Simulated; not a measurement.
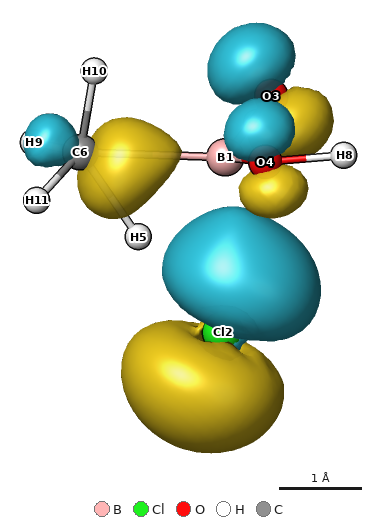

CH$_{6}$BO$_{2}$···Cl. The HOMO−1 at ±0.15 Å⁻³ᐟ² (yellow and cyan are the two phases), seen from one side.

A transition-state structure; geometry: PBE0-D4/def2-TZVP.

Theory: RKS PBE0-D4/def2-TZVPP.

The calculation's input:

```
crystal:
  periodic: [false, false, false]
  atoms:
    - {symbol: B, position_ang: [-0.406583, 0.373442, 0.184987]}
    - {symbol: Cl, position_ang: [1.138020, 1.727778, -0.887577]}
    - {symbol: O, position_ang: [-1.498202, 0.443019, -0.629802]}
    - {symbol: O, position_ang: [-0.434252, 0.683866, 1.504581]}
    - {symbol: H, position_ang: [0.930037, 0.153365, -0.388709]}
    - {symbol: C, position_ang: [0.608293, -1.065848, -0.014998]}
    - {symbol: H, position_ang: [-1.287102, 0.575108, -1.556521]}
    - {symbol: H, position_ang: [-1.059991, 1.387856, 1.694420]}
    - {symbol: H, position_ang: [0.696008, -1.512785, -1.003588]}
    - {symbol: H, position_ang: [-0.200103, -1.573844, 0.519358]}
    - {symbol: H, position_ang: [1.513974, -1.191958, 0.577648]}
basis:
  gaussian: {orbitals: def2-TZVPP}
hamiltonian: {xc: pbe0, dispersion: d4}
output: {orbitals: {seedname: orbitals}}
```

Command:

```sh
dft run in.yaml --threads 8 --pin off --events-out ev --progress --plain --max-ram 19148MiB
```

What is the character of this orbital?

It lies mainly on Cl2 (about 65 %), O3 (about 10 %) and C6 (about 5 %). Its energy is −8.24 eV.

Cost: the PBE0-D4/def2-TZVPP run behind this (11 atoms in its input) needed 1.9 s (wall time) on 8 threads of Arm Neoverse V1. The host was shared with other jobs. The program was a development build.
